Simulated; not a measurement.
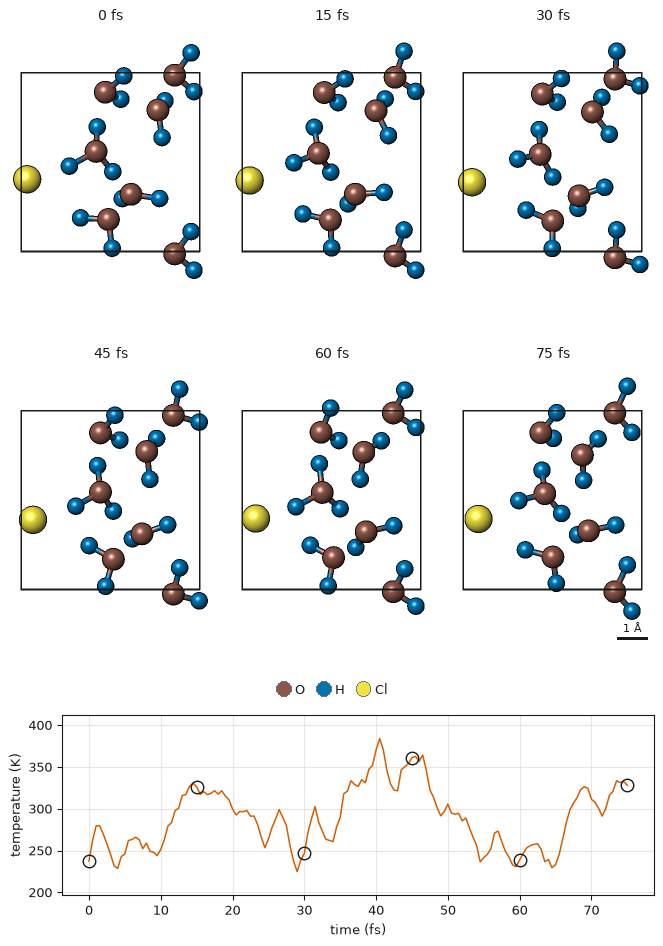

First-principles dynamics of a periodic cell with 6 H2O + 1 HCl at 1.039 g/cm³, 75 fs long. It starts from the last geometry of an earlier run, with fresh velocities. Frames and the history of the run. The picture is a ball-and-stick view of the simulation cell, seen along the c axis.

These are results of DFT r2SCAN, scalar-relativistic, plane waves, PAW, not measurements. Run with plane-wave cutoff 500 eV; k-point mesh 1 × 1 × 1; Fermi-Dirac smearing 0.05 eV; low-accuracy preset; Langevin thermostat (NVT); set temperature 250 K; time step 0.5 fs; friction 0.01 per fs.

Input
```yaml
accuracy: low
crystal:
  lattice:
    - [6.135792, 0.0, 0.0]
    - [0.0, 6.135792, 0.0]
    - [0.0, 0.0, 6.135792]
  atoms:
    - { symbol: O, position: [0.41953671, 0.56060855, 0.87360514] }
    - { symbol: H, position: [0.42595947, 0.69735368, 0.7701666] }
    - { symbol: H, position: [0.51328146, 0.44719129, 0.78763375] }
    - { symbol: O, position: [0.61553447, 0.32022399, 0.61882498] }
    - { symbol: H, position: [0.77516314, 0.2967807, 0.62195791] }
    - { symbol: H, position: [0.56659614, 0.29652656, 0.46402849] }
    - { symbol: O, position: [0.47135499, 0.89189862, 0.6435644] }
    - { symbol: H, position: [0.57487394, 0.98273199, 0.72951338] }
    - { symbol: H, position: [0.55837358, 0.85262289, 0.51526358] }
    - { symbol: O, position: [0.76605585, 0.79176156, 0.29537868] }
    - { symbol: H, position: [0.80501115, 0.84355977, 0.15668076] }
    - { symbol: H, position: [0.78892805, 0.63795948, 0.29664232] }
    - { symbol: O, position: [0.85942065, 0.98693529, 0.90620256] }
    - { symbol: H, position: [0.95179787, 1.11205368, 0.96317996] }
    - { symbol: H, position: [0.96756295, 0.895125, 0.84108581] }
    - { symbol: O, position: [0.48879593, 0.17938967, 0.20557433] }
    - { symbol: H, position: [0.50965354, 0.01840006, 0.20960311] }
    - { symbol: H, position: [0.33305268, 0.18827317, 0.17688187] }
    - { symbol: Cl, position: [0.03401409, 0.40428788, 0.08992117] }
    - { symbol: H, position: [0.27032885, 0.47817417, -0.07606947] }
basis:
  ecutwfc: 500.0
kpoints:
  mp_grid: { grid: [1, 1, 1] }
hamiltonian:
  xc: r2scan
scf:
  occupations: { method: fermi_dirac, width: 0.05 }
  lower_state_search: "off"
md:
  timestep: 0.5
  n_steps: 150
  ensemble: nvt_langevin
  temperature: 250.0
  initial_velocities: maxwell_boltzmann
  seed: 677702
  friction: 0.01
```

Command:
```bash
dft run input.yaml --threads 1 --pin off --max-ram 3072MiB --backend cpu --events-out ev --progress --plain --runs-dir out
```

What happens in this trajectory?

Root-mean-square distances from the starting positions over the second half, with the common drift of all atoms taken out: H 0.40 Å, O 0.33 Å, Cl 0.28 Å. The heavy atoms stay within a fraction of a molecule's size of their starting places; so short a run doesn't tell a liquid from a solid. Over the second half the temperature averages 298 K (spread ±42 K). The potential energy in the second half lies on average 0.1 meV per atom below the first frame.

Limits of the set-up: the program's low-accuracy preset was used; the periodic images lie only 6.1 Å apart, so the values are limited by the cell's size.

Cost: the r2SCAN dynamics run behind this (20 atoms in its input) needed 17 min (wall time) on one thread of Arm Neoverse V2, with a peak memory of 0.5 GiB. The host was shared with other jobs. The program was a development build.
